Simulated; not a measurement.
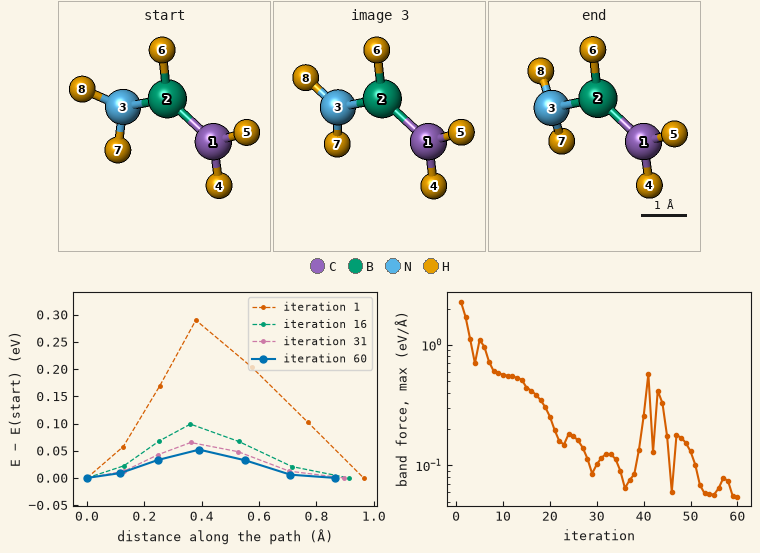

A nudged-elastic-band calculation for CH5BN (charge −1). Images are numbered from 0 (start) to 6 (end). The plot follows the band through its iterations. Style: ball-and-stick. Shown at a tilt.

All numbers below come from an electronic-structure code, RKS PBE0-D4/def2-TZVP. Settings: 5 movable images; climbing image; force threshold 0.05 eV/Å; iteration limit 60; optimiser FIRE; starting path through a guess of the saddle point.

**How did the profile develop, and is the result final?**

The result isn't final. The band hadn't converged when the run stopped after 60 iterations. The largest component of the band force went from 2.3 to 0.055 eV/Å. The barrier read from it is provisional, though the highest image hardly moved in the last two iterations. The first iteration put the highest image at 0.290 eV. The barrier is about 0.052 eV in both directions, with image 3 at the top; the ends have the same energy.

Limits of the set-up: the basis has no diffuse functions, which an anion needs.

Cost: 4.8 min on 2 threads of Intel(R) Xeon(R) Platinum 8488C (Sapphire Rapids) (shared host), peak memory 0.21 GiB.
